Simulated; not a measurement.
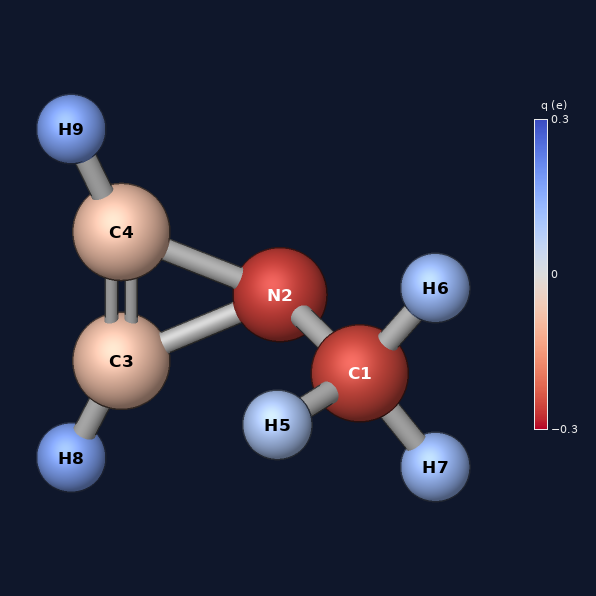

Atoms are coloured by their Mulliken charges. The geometry was computed by an optimisation with PBE0-D4/def2-TZVP. No frequency run is at hand to confirm it as a minimum. Method: RKS PBE0-D4/def2-TZVP.

List the Mulliken charges.

| atom | value (e) |
| --- | --- |
| C1 | −0.25 |
| N2 | −0.26 |
| C3 | −0.08 |
| C4 | −0.08 |
| H5 | 0.09 |
| H6 | 0.12 |
| H7 | 0.12 |
| H8 | 0.17 |
| H9 | 0.17 |

Mulliken values depend strongly on the basis set and can even reverse the polarity of a bond.

Run time: the PBE0-D4/def2-TZVP relaxation behind this (9 atoms in its input) took 19 s of wall time on 2 threads of Arm Neoverse V2. The host was shared with other jobs. The program was a development build.
